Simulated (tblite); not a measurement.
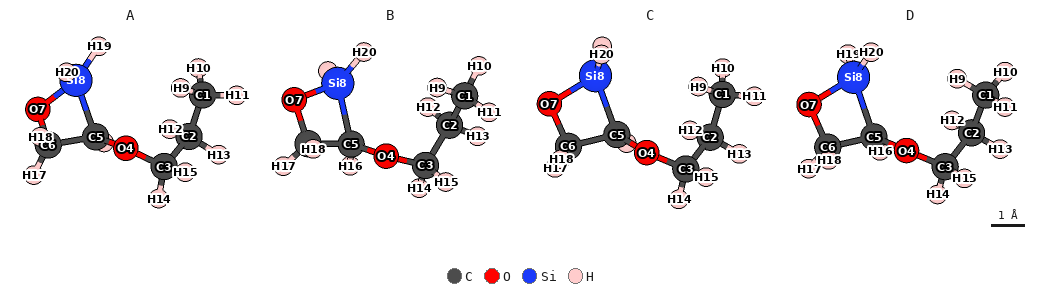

4 geometries from one relaxation of C$_{5}$H$_{12}$O$_{2}$Si, in shuffled order. Style: ball-and-stick. Shown face on.

Theory: tblite, GFN2-xTB geometry optimisation, gas phase. 

Q: Put them in the order of the run, from the start to the converged end.

A: A, C, D, B. They are steps 0, 23, 93, 159, at +45.2 kcal/mol, +4.27 kcal/mol, +0.88 kcal/mol relative to the last. The energy falls by 45.2 kcal/mol in 159 geometry steps. The largest move after the best rigid fit is that of H20, 1.89 Å. Largest moves by element: H 1.89 Å, O 1.04 Å, Si 0.70 Å, C 0.54 Å. Among the contacts that change: C5–Si8 1.871 → 1.930 Å, O7–Si8 1.699 → 1.653 Å, C1–H10 1.128 → 1.087 Å, C6–O7 1.397 → 1.430 Å. Bond angles that change, for instance: C5–C6–O7 87.6° → 100.4°, O4–C5–Si8 108.3° → 120.2°, C6–O7–Si8 87.6° → 97.5°. Among other motions, torsion angles change about C6–O7 by about 45°, O7–Si8 by about 40°, C5–Si8 by about 40°.

Run time: the GFN2-xTB geometry optimisation behind this (20 atoms in its input) needed 2.1 s (wall time) on one thread of Arm Neoverse N1, with a peak memory of 0.18 GiB. The host was shared with other jobs.
